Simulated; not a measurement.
**Ta4Br: what a guessed cell relaxes into**

The task: take a trial cell of Ta4Br to zero force and stress.

Program: an electronic-structure code. Level of theory: DFT PBE, scalar-relativistic, plane waves, PAW. These are calculated values, not measurements.

1 further run of the same task is left out (it didn't finish).

### Step 1. The structure to begin with

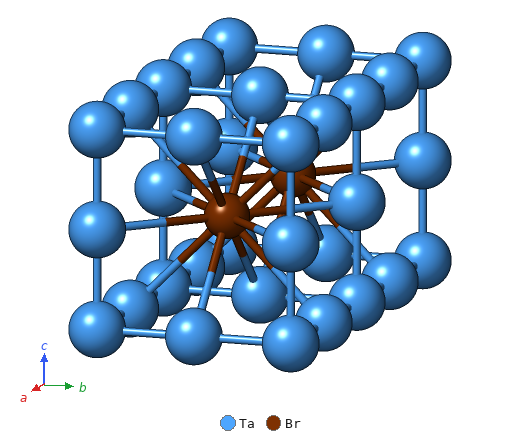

The starting structure, seen slightly off an axis (tantalum blue, bromine brown). 2×1×1 cells are drawn. Atoms on the faces are drawn again on the opposite ones.

As a file:

```cif
data_structure
_symmetry_space_group_name_H-M 'P 1'
_symmetry_Int_Tables_number 1
_cell_length_a 4.6837
_cell_length_b 4.6837
_cell_length_c 4.6837
_cell_angle_alpha 90.000
_cell_angle_beta 90.000
_cell_angle_gamma 90.000
_cell_volume 102.75
loop_
_atom_site_label
_atom_site_type_symbol
_atom_site_fract_x
_atom_site_fract_y
_atom_site_fract_z
_atom_site_occupancy
Ta1 Ta 0.50000 0.00000 0.00000 1
Ta2 Ta 0.00000 0.50000 0.00000 1
Ta3 Ta 0.00000 0.00000 0.50000 1
Ta4 Ta 0.00000 0.00000 0.00000 1
Br1 Br 0.50000 0.50000 0.50000 1
```

Recipe of the guess: random cell by space group and Wyckoff sites (Pm-3m, No. 221). Its size is a rough estimate.

### Step 2. A first look at the guess

Input file input.yaml:

```yaml
crystal:
  lattice:
    - [4.6837082, 0.0, 0.0]
    - [0.0, 4.6837082, 0.0]
    - [0.0, 0.0, 4.6837082]
  atoms:
    - { symbol: Ta, position: [0.5, 0.0, 0.0] }
    - { symbol: Ta, position: [0.0, 0.5, 0.0] }
    - { symbol: Ta, position: [0.0, 0.0, 0.5] }
    - { symbol: Ta, position: [0.0, 0.0, 0.0] }
    - { symbol: Br, position: [0.5, 0.5, 0.5] }
basis:
  ecutwfc: 420
kpoints:
  mp_grid: { grid: [4, 4, 4] }
hamiltonian:
  xc: pbe
scf:
  occupations: { method: gaussian, width: 0.1 }
  lower_state_search: "off"
output:
  forces: true
  stress: true
  eigenvalues: true
```

Run with:

```
$ dft run input.yaml --threads 1 --pin off --max-ram 2560MiB --backend cpu --events-out ev --progress --plain --runs-dir out
```

The program printed, cut to the lines that bear on the results:

```text
[...]
SCF converged after 7 iterations
Free energy (F): -42501.803840 eV
[...]
E sigma→0 (E₀):  -42501.797598 eV
Entropy (-TS):   -0.012484 eV (-2.497 meV/atom)
Fermi energy:    15.149419 eV
[...]
--- Forces (eV/Å), atoms counted from 1 ---
  atom   1  Ta     0.00000000    -0.00000000     0.00000000
  atom   2  Ta     0.00000000     0.00000000     0.00000000
  atom   3  Ta     0.00000000    -0.00000000     0.00000000
  atom   4  Ta    -0.00000000     0.00000000     0.00000000
  atom   5  Br     0.00000000    -0.00000000    -0.00000000
[...]
--- Stress (GPa, compression-positive) ---
       23.942495       0.000000       0.000000
       -0.000000      23.942495       0.000000
        0.000000       0.000000      23.942495
  P = ⅓ Tr σ = 23.9425 GPa (239.425 kbar)
--- Band table (eV; the first three rows and the last of 10) ---
[...]
```

Wall time 1.7 s (1 thread of Arm Neoverse V2, shared host); peak memory 0.34 GiB.

From the probe: pressure 23.9 GPa, largest force 0.00 eV/Å, gap on this mesh none (metal). A guess like this is first relaxed loosely on the coarse mesh.

### Step 3. Spin check on a coarse mesh

Input file input.yaml:

```yaml
crystal:
  lattice:
    - [4.6837082, 0.0, 0.0]
    - [0.0, 4.6837082, 0.0]
    - [0.0, 0.0, 4.6837082]
  atoms:
    - { symbol: Ta, position: [0.5, 0.0, 0.0], spin: 1.0 }
    - { symbol: Ta, position: [0.0, 0.5, 0.0], spin: 1.0 }
    - { symbol: Ta, position: [0.0, 0.0, 0.5], spin: 1.0 }
    - { symbol: Ta, position: [0.0, 0.0, 0.0], spin: 1.0 }
    - { symbol: Br, position: [0.5, 0.5, 0.5] }
basis:
  ecutwfc: 420
kpoints:
  mp_grid: { grid: [4, 4, 4] }
hamiltonian:
  xc: pbe
scf:
  occupations: { method: gaussian, width: 0.1 }
  lower_state_search: "off"
output:
  forces: true
  stress: true
  eigenvalues: true
  populations: true
magnetization:
  spin_polarized: true
```

Run with:

```
$ dft run input.yaml --threads 1 --pin off --max-ram 2560MiB --backend cpu --events-out ev --progress --plain --runs-dir out
```

The program printed:

```text
[... 47 lines left out ...]
SCF 1 converged in 14 iterations: F = -42501.803840 eV  dr2 = 1.32e-10
SCF converged after 14 iterations
Magnetization: -0.0000 μB (29.5000 up, 29.5000 down)
Absolute magnetization: 0.0000 μB (∫|ρ↑−ρ↓|, with the PAW one-centre terms)
Spin contamination: 0.0000 ħ² per cell (⟨S²⟩ above its minimum at these occupations)
Per-site moments (μB) at R_I (Å): [(-3.501171048040503e-7, 0.9660148162500001), (-3.501171049563551e-7, 0.9660148162500001), (-3.5011710469856416e-7, 0.9660148162500001), (6.890214515307888e-7, 0.9660148162500001), (7.676944577003338e-7, 1.3661512545941032)]
Free energy (F): -42501.803840 eV
Harris-Foulkes:  -42501.803840 eV  (|F-HF|=7.28e-12)
Internal energy: -42501.791356 eV  (E = F + TS)
E sigma→0 (E₀):  -42501.797598 eV
Entropy (-TS):   -0.012484 eV (-2.497 meV/atom)
Fermi energy:    15.149394 eV
--- Per-component energies (eV) ---
  E_band       = -589.602270
  E_kinetic    = 1612.221864
  E_local      = -3738.735646  (includes V_loc(G=0)·N_el)
  E_nonlocal   = 143.251921
  E_hartree    = 1391.771853
  E_xc         = -1138.102297
  E_vxc        = -919.936505  (∫ρ·V_xc dr)
  E_paw        = -35839.303618  (= ΣΔE_a)
  E_vpaw       = -469.948532  (= ΣTr[D̂ρ^β])
  E_aug_tail   = 0.000543  (compensation charges beyond the density's cutoff)
  E_ewald      = -4932.895974
  E_smearing   = -0.012484  (= −TS)
  E_closure    = 0.000000  (closes the sum)
  Σ components = -42501.803840   (vs F -42501.803840, Δ=0.00e0)
--- Forces (eV/Å), atoms counted from 1 ---
  atom   1  Ta    -0.00000000    -0.00000000    -0.00000000
  atom   2  Ta     0.00000000     0.00000000     0.00000000
  atom   3  Ta     0.00000000    -0.00000000    -0.00000000
  atom   4  Ta    -0.00000000     0.00000000    -0.00000000
  atom   5  Br     0.00000000     0.00000000     0.00000000
  max |Σ_I F_I| component: 2.47e-29 eV/Å
--- Stress (GPa, compression-positive) ---
       23.942303       0.000000       0.000000
        0.000000      23.942303       0.000000
        0.000000       0.000000      23.942303
  P = ⅓ Tr σ = 23.9423 GPa (239.423 kbar)
--- Band table (eV; the first three rows and the last of 20) ---
  k-point 0 ↑: bands = ["-53.2030", "-53.0943", "-53.0943", "-51.2346", "-21.1327", "-21.1327", "-21.1327", "-19.6172", "-19.6172", "-19.6172", "-19.6096", "-19.6096", "-19.6096", "-16.8420", "-16.8420", "-16.8420", "-1.5809", "8.8424", "10.1780", "10.1780", "10.1780", "10.3246", "10.3246", "10.3246", "11.0615", "11.0615", "12.8814", "12.8814", "13.2740", "15.9554", "15.9554", "15.9554", "18.6083", "18.6083", "18.6083", "18.6237", "18.8934", "18.8934"]
  k-point 1 ↑: bands = ["-53.1865", "-53.0975", "-53.0943", "-51.2513", "-21.1193", "-21.1193", "-20.6886", "-19.6281", "-19.6281", "-19.6220", "-19.6185", "-19.6127", "-19.6127", "-17.4712", "-16.8500", "-16.8500", "-1.5339", "8.4742", "9.8668", "9.8668", "10.2578", "10.5353", "11.1750", "11.1769", "11.1769", "11.9324", "13.2994", "13.7144", "14.0244", "15.6325", "16.1013", "16.1013", "16.6244", "16.6244", "17.1458", "17.5772", "18.6104", "19.6030"]
  k-point 2 ↑: bands = ["-53.1681", "-53.1022", "-53.0943", "-51.2681", "-21.1057", "-21.1057", "-19.8523", "-19.7718", "-19.6421", "-19.6421", "-19.6199", "-19.6131", "-19.6131", "-18.3477", "-16.8580", "-16.8580", "-1.4861", "8.0437", "9.7363", "9.7363", "10.3433", "10.9444", "11.2737", "12.3483", "12.3483", "12.7804", "14.0924", "14.3329", "14.3932", "14.3932", "15.3274", "15.7051", "16.1340", "16.6351", "17.1344", "17.1344", "18.6124", "18.9816"]
  k-point 9 ↓: bands = ["-53.1022", "-53.1022", "-53.1022", "-51.3391", "-19.9444", "-19.8047", "-19.8047", "-19.7537", "-19.7537", "-19.7537", "-19.5332", "-19.5332", "-19.5332", "-18.4846", "-18.4846", "-18.4846", "-1.4543", "9.6652", "9.6652", "9.6652", "11.8207", "11.8207", "11.8207", "14.1333", "14.5678", "14.5678", "14.5678", "14.9376", "14.9376", "14.9376", "14.9886", "16.4632", "16.4632", "16.4632", "16.8777", "16.8777", "17.2417", "17.2417"]
--- Löwdin populations: 5 sites ---
  site symbol       q [e]    m [muB]
     0     Ta     12.7748    -0.0000
     1     Ta     12.7748    -0.0000
     2     Ta     12.7748    -0.0000
     3     Ta     13.4127     0.0000
     4     Br      6.9421     0.0000
  spilling = 0.005436 (of n_electrons = 59.000000)
```

It took 6.1 s on 1 thread of Arm Neoverse V2, shared host; peak memory 0.37 GiB.

By site:

| atom | Löwdin electrons |
| --- | --- |
| Ta1 | 12.78 |
| Ta2 | 12.78 |
| Ta3 | 12.78 |
| Ta4 | 13.41 |
| Br5 | 6.94 |

The Löwdin counts miss 0.32 of the 59 electrons, which the atomic orbitals do not span, so they are no charges.

The same cell is solved with trial moments on Ta. The largest site moment that stays is 0.00 μB and the cell's total 0.00 μB. The workflow keeps spin only above 0.25 μB on a site, so the next run goes without spin.

(Continued in part 2 of 3.)
